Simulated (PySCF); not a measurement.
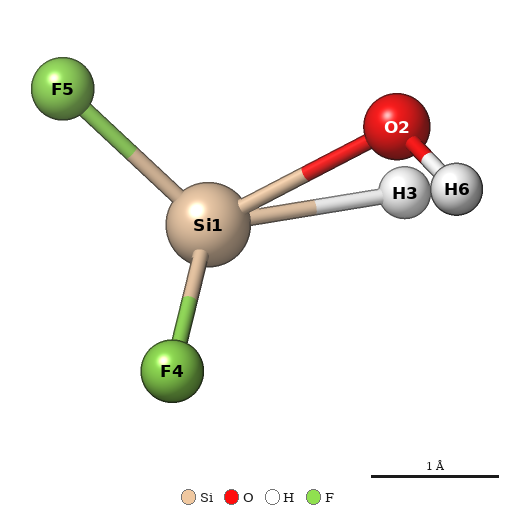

Orthographic view with a scale bar. The geometry was computed by a saddle-point search with PBE0-D4/def2-TZVP.

Reconstruct the coordinates (Å) as seen: x to the right, y up, z towards the viewer, origin at the mean of the atomic positions.

```xyz
6
F2H2OSi
Si  -0.59  -0.20  -0.50
O    0.89   0.57   0.21
H    0.95   0.05  -0.96
F   -0.88  -1.36   0.58
F   -1.74   0.87  -0.23
H    1.36   0.08   0.90
```

Time and hardware: a run of the calculation behind this (6 atoms in its input) took 43 s (wall time) on 4 threads of Arm Neoverse V2. The host was shared with other jobs.
